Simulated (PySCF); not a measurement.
**C$_{5}$H$_{13}$NSi: density, localisation and related maps**

```xyz
20

C     2.6818    0.4145   -0.3204
C     1.5141   -0.5583   -0.4463
C     0.2629   -0.0967    0.3066
C    -0.8050   -1.1932    0.3553
C    -2.1481   -0.5482    0.6886
Si   -2.0710    1.1152   -0.2256
N    -0.3671    1.0314   -0.3541
H     2.9364    0.5693    0.7262
H     2.4396    1.3787   -0.7620
H     3.5582    0.0220   -0.8312
H     1.2560   -0.6891   -1.4994
H     1.8164   -1.5298   -0.0481
H     0.5546    0.1742    1.3355
H    -0.8666   -1.6499   -0.6345
H    -0.5295   -1.9690    1.0723
H    -2.9723   -1.1941    0.3954
H    -2.2304   -0.3923    1.7645
H    -2.5896    2.2250    0.5843
H    -2.6964    1.1037   -1.5522
H     0.2509    1.7974   -0.5577
```

Geometry: GFN2-xTB.

Theory: PBE0/pcSseg-1, SCF density, gas phase, non-relativistic in PySCF.

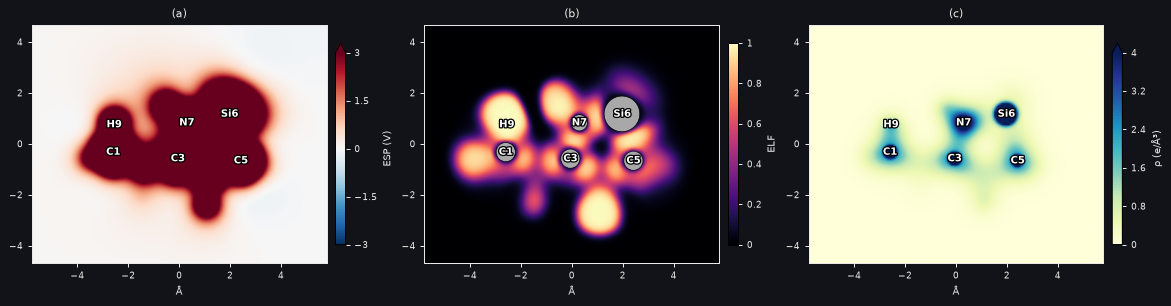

Figure 1. (a) molecular electrostatic potential; (b) electron localisation function; (c) total electron density on the plane of atoms C3, N7 and Si6. Grey discs cover the atomic cores in the ELF map.

Question: Describe what can be read from this map.

Answer:
- Atoms in the plane: C, Si, N and H.
- C–N (1.45 Å): ρ is about 1.9 e/Å³ halfway; the ELF peaks at about 0.90 between the atoms, as expected for a shared electron pair.
- Si–N (1.71 Å): the density is about 1.1 e/Å³ at the midpoint; the ELF peaks at about 0.90 between the atoms: a polar covalent bond.
- C–Si (1.90 Å): ρ at the midpoint is about 0.93 e/Å³; the ELF peaks at about 0.95 between the atoms: a shared electron pair.
- C–H (1.09 Å): ρ at the midpoint is about 2 e/Å³; the ELF climbs to about 1 towards the hydrogen, as it does in any bond to H; a covalent bond by its length.
- The potential has no marked negative region in this plane.

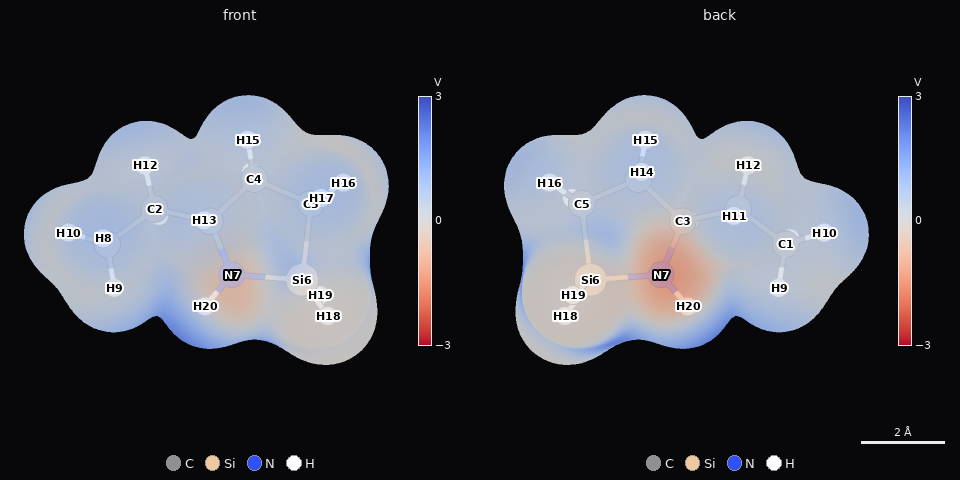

Figure 2. The molecular electrostatic potential painted on the density surface at 0.004 e/bohr³, seen from the front and from behind; red is negative and blue positive.

Question: Which sites attract a positive test charge, and which a negative one?

Answer: A positive charge is drawn to the negative regions and a negative charge to the positive ones. The most negative region (about −1.3 V, or −30 kcal/mol for a unit charge) lies over N7, the most positive (about +2.0 V, or +46 kcal/mol for a unit charge) over Si6 and H20. N7 is a likely acceptor of a hydrogen bond.

Question: What dipole moment does the calculation give?

Answer: Its dipole moment is 0.85 D.

The PBE0/pcSseg-1 NMR shielding run behind this (20 atoms in its input) took 65 s of wall time on one thread of Arm Neoverse N1, with a peak memory of 0.85 GiB. The host was shared with other jobs.
